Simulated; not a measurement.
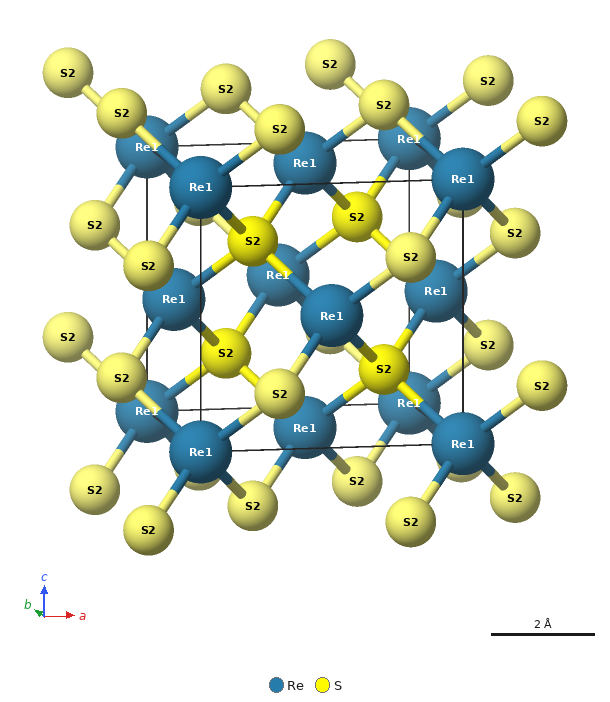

**Figure 1.** The structure (ball-and-stick view of the cell 4 times as large as that of the calculation, set on its symmetry axes, seen slightly off an axis; neighbours outside the cell are drawn fainter; atoms are numbered from 1 in the order of the input). An atom can appear more than once, as a periodic image. Near neighbours in the periodic cell (some may lie outside the picture): Re has 4 S at 2.26 Å; S has 4 Re at 2.26 Å.

# ReS: a changed input and its effect

System: ReS (F-43m, 2 atoms in the cell).
Method of run A: DFT, r2SCAN, plane waves, PAW, spin-polarised.

The structure was built on a prototype by a generator; it need not be a known phase. Text and figures count atoms from 1; the logs count them from 0 in places.

**Input file, run A**
```yaml
crystal:
  lattice:
    - [0.0, 2.6046948912, 2.6046948912]
    - [2.6046948912, 0.0, 2.6046948912]
    - [2.6046948912, 2.6046948912, 0.0]
  atoms:
    - { symbol: Re, position: [0.0, 0.0, 0.0], spin: -2.0 }
    - { symbol: S, position: [0.25, 0.25, 0.25] }
basis:
  ecutwfc: 500
  ecutrho_ratio: 4
kpoints:
  mp_grid: { grid: [12, 12, 12], shift: [0.5, 0.5, 0.5] }
hamiltonian:
  xc: r2scan
scf:
  occupations: { method: gaussian, width: 0.05 }
output:
  forces: true
  stress: true
magnetization:
  spin_polarized: true
```

Launched with:
```bash
dft run input.yaml --threads 2 --pin off --max-ram 2662MiB --backend cpu --events-out ev --progress --plain --runs-dir out
```

Hardware: 2 threads of Arm Neoverse V1, 24 GiB of memory available, shared host.

**Output, shortened to warnings, some set-up lines, iterations and results (run A)**
```
Warning: crystal.symmetry: narrowed to the stabiliser of the k-point mesh — unitary ops 24 → 6; excluded 18 operations that carry a point of the 12×12×12 mesh (shift [0.5, 0.5, 0.5]) off the mesh (the run samples exactly the mesh kpoints.mp_grid names, as under crystal.symmetry.detect: false, and its converged state has the mesh's symmetry, not the crystal's; ε∞, the Born charges and the force …
Basis set: ecut = 500 eV, 893 PW (Γ), exchange–correlation on 108×108×108 points (64 copies of the dense FFT grid, shifted against one another)
Symmetry: 6 space group operations
k-points: 182 of 1728 (time reversal used)
Initial density: superposition of atomic densities (chi_scale 0.1, normalization cell)
[...]
SCF iter   1: F=—  HF=-11785.121463 eV  |F-HF|=—  |Δ(HF+E_count)|=         —  Δρ=3.52e-2 (↑3.13e-2 ↓3.52e-2)  dr2=5.52e-1  dr2_τ=5.03e-2  dr2_m=1.58e-1  M=-0.992 μB …
SCF iter   2: F=—  HF=-11785.289266 eV  |F-HF|=—  |Δ(HF+E_count)|=   1.68e-1  Δρ=2.44e-2 (↑2.30e-2 ↓2.44e-2)  dr2=3.17e-1  dr2_τ=6.02e-3  dr2_m=6.15e-2  M=-0.822 μB …
SCF iter   3: F=—  HF=-11785.740237 eV  |F-HF|=—  |Δ(HF+E_count)|=   4.51e-1  Δρ=1.37e-2 (↑1.37e-2 ↓1.23e-2)  dr2=1.43e-1  dr2_τ=1.71e-3  dr2_m=4.45e-3  M=-0.550 μB …
SCF iter   4: F=—  HF=-11786.464213 eV  |F-HF|=—  |Δ(HF+E_count)|=         —  Δρ=2.84e-2 (↑2.84e-2 ↓2.05e-2)  dr2=5.95e-2  dr2_τ=3.24e-2  dr2_m=1.78e-1  M=0.321 μB ∫|m|=0.321 …
SCF iter   5: F=—  HF=-11786.147724 eV  |F-HF|=—  |Δ(HF+E_count)|=   3.16e-1  Δρ=5.15e-3 (↑3.99e-3 ↓5.15e-3)  dr2=2.64e-2  dr2_τ=8.65e-4  dr2_m=2.56e-3  M=0.230 μB ∫|m|=0.233 …
[... 15 lines ...]
SCF iter  21: F=—  HF=-11786.153693 eV  |F-HF|=—  |Δ(HF+E_count)|=   1.56e-8  Δρ=1.14e-6 (↑9.54e-7 ↓1.14e-6)  dr2=7.02e-10  dr2_τ=2.83e-11  dr2_m=1.78e-10  M=0.235 μB …
SCF iter  22: F=—  HF=-11786.153693 eV  |F-HF|=—  |Δ(HF+E_count)|=   1.04e-9  Δρ=9.73e-7 (↑7.41e-7 ↓9.73e-7)  dr2=3.17e-10  dr2_τ=2.98e-11  dr2_m=1.58e-10  M=0.235 μB …
SCF iter  23: F=—  HF=-11786.153693 eV  |F-HF|=—  |Δ(HF+E_count)|=  3.60e-10  Δρ=5.25e-7 (↑4.97e-7 ↓5.25e-7)  dr2=1.65e-11  dr2_τ=1.52e-11  dr2_m=8.02e-11  M=0.235 μB …
SCF iter  24: F=-11786.153693 eV  HF=-11786.153693 eV  |F-HF|=3.46e-11  |Δ(HF+E_count)|=  2.55e-10  Δρ=2.54e-7 (↑2.15e-7 ↓2.54e-7)  dr2=3.65e-12  dr2_τ=3.71e-12  …
SCF 1 converged in 24 iterations: F = -11786.153693 eV  dr2 = 3.65e-12
this state was not tested for a lower state beside it, because the mixer in use, unlike msr1, does not test its closes by its own steps (another_mixer; see scf.mixing.algorithm and scf.lower_state_search)
SCF converged after 24 iterations
Magnetization: 0.2353 μB (10.6176 up, 10.3824 down)
Absolute magnetization: 0.2435 μB (∫|ρ↑−ρ↓|, with the PAW one-centre terms)
Spin contamination: 0.0022 ħ² per cell (⟨S²⟩ above its minimum at these occupations)
Per-site moments (μB) at R_I (Å): [(0.1346910022714068, 0.9304894272657821), (0.0070807152091699665, 0.9304894272657821)]
Free energy (F): -11786.153693 eV
Harris-Foulkes:  -11786.153693 eV  (|F-HF|=3.46e-11)
Internal energy: -11786.151323 eV  (E = F + TS)
E sigma→0 (E₀):  -11786.152508 eV
Entropy (-TS):   -0.002371 eV (-1.185 meV/atom)
Fermi energy:    13.847364 eV
--- Per-component energies (eV) ---
  E_band       = -204.714215
  E_kinetic    = 653.977747
  E_local      = -1398.566162  (includes V_loc(G=0)·N_el)
  E_nonlocal   = 80.636803
  E_hartree    = 510.229771
  E_xc         = -478.244052
  E_vxc        = -434.942000  (∫ρ·V_xc dr)
  E_paw        = -9300.231420  (= ΣΔE_a)
  E_vpaw       = -148.516686  (= ΣTr[D̂ρ^β])
  E_aug_tail   = -0.000035  (compensation charges beyond the density's cutoff)
  E_vtau       = 22.236625  (kinetic-family band-sum trace: ∫τ·v_τ [+ j·A + Jᵃ·Aᵃ] dr)
  E_ewald      = -1853.373336
  E_core_change = -0.580637  (= ΣΔE_core)
  E_smearing   = -0.002371  (= −TS)
  E_closure    = 0.000000  (closes the sum)
  Σ components = -11786.153693   (vs F -11786.153693, Δ=0.00e0)
--- Forces (eV/Å), atoms counted from 1 ---
  atom   1  Re     0.01711553     0.01711553     0.01711553
  atom   2  S     -0.01711567    -0.01711567    -0.01711567
  max |Σ_I F_I| component: 1.41e-7 eV/Å
--- Stress (GPa, compression-positive) ---
       -0.018489       0.080417       0.080417
        0.080417      -0.018489       0.080417
        0.080417       0.080417      -0.018489
  P = ⅓ Tr σ = -0.0185 GPa (-0.185 kbar)
```

For run B the input was changed thus:
```diff
-  mp_grid: { grid: [12, 12, 12], shift: [0.5, 0.5, 0.5] }
+  mp_grid: { grid: [12, 12, 12] }
+  convergence: { dr2_threshold: 1.0e-20 }
+  max_iter: 60
```

Predict how the results change.

The free energy of run B is 0.24 meV per atom higher, which comes mainly from the change of mesh; a solver setting shouldn't move a converged energy. The largest force goes from 0.030 to 0.000 eV/Å. The SCF takes 43 iterations against 24. The irreducible k-points go from 182 to 72. On the same kind of shared host run B took about 0.65 times as long.

**Output, shortened to warnings, some set-up lines, iterations and results (run B)**
```
Basis set: ecut = 500 eV, 893 PW (Γ), exchange–correlation on 108×108×108 points (64 copies of the dense FFT grid, shifted against one another)
Symmetry: 24 space group operations
k-points: 72 of 1728 (time reversal used)
Initial density: superposition of atomic densities (chi_scale 0.1, normalization cell)
[...]
SCF iter   1: F=—  HF=-11785.113041 eV  |F-HF|=—  |Δ(HF+E_count)|=         —  Δρ=3.52e-2 (↑3.15e-2 ↓3.52e-2)  dr2=5.49e-1  dr2_τ=5.10e-2  dr2_m=1.60e-1  M=-0.981 μB …
SCF iter   2: F=—  HF=-11785.285175 eV  |F-HF|=—  |Δ(HF+E_count)|=   1.72e-1  Δρ=2.45e-2 (↑2.33e-2 ↓2.45e-2)  dr2=3.18e-1  dr2_τ=6.14e-3  dr2_m=6.43e-2  M=-0.807 μB …
SCF iter   3: F=—  HF=-11785.753049 eV  |F-HF|=—  |Δ(HF+E_count)|=   4.68e-1  Δρ=1.31e-2 (↑1.31e-2 ↓1.23e-2)  dr2=1.41e-1  dr2_τ=1.43e-3  dr2_m=2.86e-3  M=-0.580 μB …
SCF iter   4: F=—  HF=-11786.464335 eV  |F-HF|=—  |Δ(HF+E_count)|=         —  Δρ=2.82e-2 (↑2.82e-2 ↓2.05e-2)  dr2=6.04e-2  dr2_τ=3.73e-2  dr2_m=1.76e-1  M=0.331 μB ∫|m|=0.331 …
SCF iter   5: F=—  HF=-11786.146773 eV  |F-HF|=—  |Δ(HF+E_count)|=   3.18e-1  Δρ=5.58e-3 (↑4.14e-3 ↓5.58e-3)  dr2=2.70e-2  dr2_τ=1.02e-3  dr2_m=3.31e-3  M=0.224 μB ∫|m|=0.226 …
[... 34 lines ...]
SCF iter  40: F=—  HF=-11786.153218 eV  |F-HF|=—  |Δ(HF+E_count)|=  7.28e-12  Δρ=4.20e-12 (↑4.20e-12 ↓4.10e-12)  dr2=7.58e-21  dr2_τ=9.75e-22  dr2_m=2.36e-21  M=0.205 μB …
SCF iter  41: F=—  HF=-11786.153218 eV  |F-HF|=—  |Δ(HF+E_count)|=  1.82e-12  Δρ=2.72e-12 (↑2.52e-12 ↓2.72e-12)  dr2=3.33e-21  dr2_τ=2.83e-22  dr2_m=9.99e-22  M=0.205 μB …
SCF iter  42: F=—  HF=-11786.153218 eV  |F-HF|=—  |Δ(HF+E_count)|=  5.46e-12  Δρ=2.11e-12 (↑9.93e-13 ↓2.11e-12)  dr2=1.64e-21  dr2_τ=7.05e-23  dr2_m=3.84e-22  M=0.205 μB …
SCF iter  43: F=-11786.153218 eV  HF=-11786.153218 eV  |F-HF|=5.46e-12  |Δ(HF+E_count)|=  3.64e-12  Δρ=1.77e-12 (↑1.77e-12 ↓1.43e-12)  dr2=1.09e-21  dr2_τ=1.29e-22  …
SCF 1 converged in 43 iterations: F = -11786.153218 eV  dr2 = 1.09e-21
this state was not tested for a lower state beside it, because the mixer in use, unlike msr1, does not test its closes by its own steps (another_mixer; see scf.mixing.algorithm and scf.lower_state_search)
SCF converged after 43 iterations
Magnetization: 0.2047 μB (10.6024 up, 10.3976 down)
Absolute magnetization: 0.2115 μB (∫|ρ↑−ρ↓|, with the PAW one-centre terms)
Spin contamination: 0.0013 ħ² per cell (⟨S²⟩ above its minimum at these occupations)
Per-site moments (μB) at R_I (Å): [(0.11646226362184259, 0.9304894272657821), (0.006420825191600077, 0.9304894272657821)]
Free energy (F): -11786.153218 eV
Harris-Foulkes:  -11786.153218 eV  (|F-HF|=5.46e-12)
Internal energy: -11786.150466 eV  (E = F + TS)
E sigma→0 (E₀):  -11786.151842 eV
Entropy (-TS):   -0.002752 eV (-1.376 meV/atom)
Fermi energy:    13.847097 eV
--- Per-component energies (eV) ---
  E_band       = -204.624535
  E_kinetic    = 654.009445
  E_local      = -1398.675977  (includes V_loc(G=0)·N_el)
  E_nonlocal   = 80.643653
  E_hartree    = 510.313005
  E_xc         = -478.252163
  E_vxc        = -434.947665  (∫ρ·V_xc dr)
  E_paw        = -9300.234420  (= ΣΔE_a)
  E_vpaw       = -148.513342  (= ΣTr[D̂ρ^β])
  E_aug_tail   = -0.000035  (compensation charges beyond the density's cutoff)
  E_vtau       = 22.233376  (kinetic-family band-sum trace: ∫τ·v_τ [+ j·A + Jᵃ·Aᵃ] dr)
  E_ewald      = -1853.373336
  E_core_change = -0.580637  (= ΣΔE_core)
  E_smearing   = -0.002752  (= −TS)
  E_closure    = 0.000000  (closes the sum)
  Σ components = -11786.153218   (vs F -11786.153218, Δ=0.00e0)
--- Forces (eV/Å), atoms counted from 1 ---
  atom   1  Re    -0.00000000     0.00000000    -0.00000000
  atom   2  S     -0.00000000     0.00000000    -0.00000000
  max |Σ_I F_I| component: 2.04e-16 eV/Å
--- Stress (GPa, compression-positive) ---
       -0.000287       0.000000       0.000000
        0.000000      -0.000287      -0.000000
        0.000000      -0.000000      -0.000287
  P = ⅓ Tr σ = -0.0003 GPa (-0.003 kbar)
```

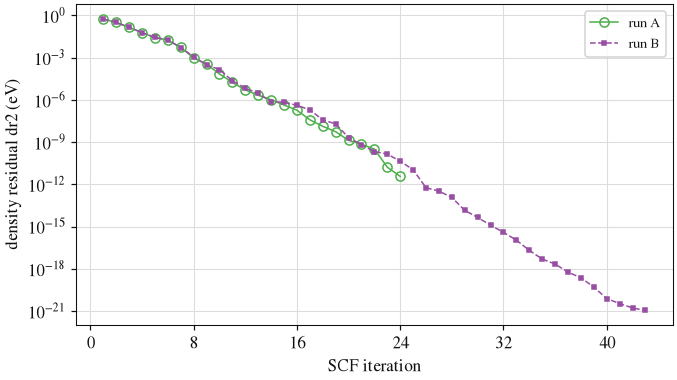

**Figure 2.** Convergence of the two runs: density residual dr2 against the SCF iteration. Run A takes 24 iterations in all, and run B takes 43.

**The two runs side by side**

| quantity | run A | run B |
| --- | --- | --- |
| outcome | converged | converged |
| free energy per atom (eV) | −5893.0768 | −5893.0766 |
| energy per atom, smearing taken to zero (eV) | −5893.0763 | −5893.0759 |
| net moment of the cell (μB) | 0.24 | 0.20 |
| absolute moment of the cell (μB) | 0.24 | 0.21 |
| pressure (GPa) | −0.02 | 0.00 |
| largest force (eV/Å) | 0.030 | 0.000 |
| SCF iterations | 24 | 43 |
| irreducible k-points | 182 | 72 |
| plane waves at Γ | 893 | 893 |
| wall time (shared host) | 52 s | 34 s |

For run A: Warnings: the state was not tested for a lower one; the k-point mesh lowers the symmetry that the run can use. Spin–orbit coupling is left out, which matters for Re. For run B: This input holds a deliberate fault: an extremely tight threshold (`scf.convergence.dr2_threshold`). The threshold was met all the same, at the cost of more iterations. Warnings: the state was not tested for a lower one.
